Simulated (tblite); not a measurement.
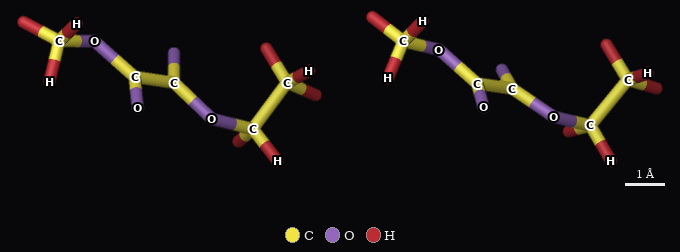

Two geometries of C₅H₈O₄, drawn at one scale. One is the start of a relaxation, the other its converged end. Style: stick. Shown at a tilt.

Computed with GFN2-xTB geometry optimisation, gas phase in tblite 0.8.0. 

Which geometry has the lower energy?

The right one is the relaxed one. Over 69 geometry steps the energy falls by 25.7 kcal/mol. An O atom moves most after the best rigid fit: 0.54 Å. Largest moves by element: O 0.54 Å, H 0.36 Å, C 0.24 Å. Among the contacts that change: C–C 1.454 → 1.543 Å, C–O 1.283 → 1.201 Å, C–O 1.377 → 1.323 Å, C–H 1.135 → 1.086 Å. Among the angles between lasting bonds that change: C–C–O 125.6° → 110.1°, O–C–C 120.4° → 110.2°, C–O–C 126.3° → 117.2°. Groups turn about C–O by about 25°.
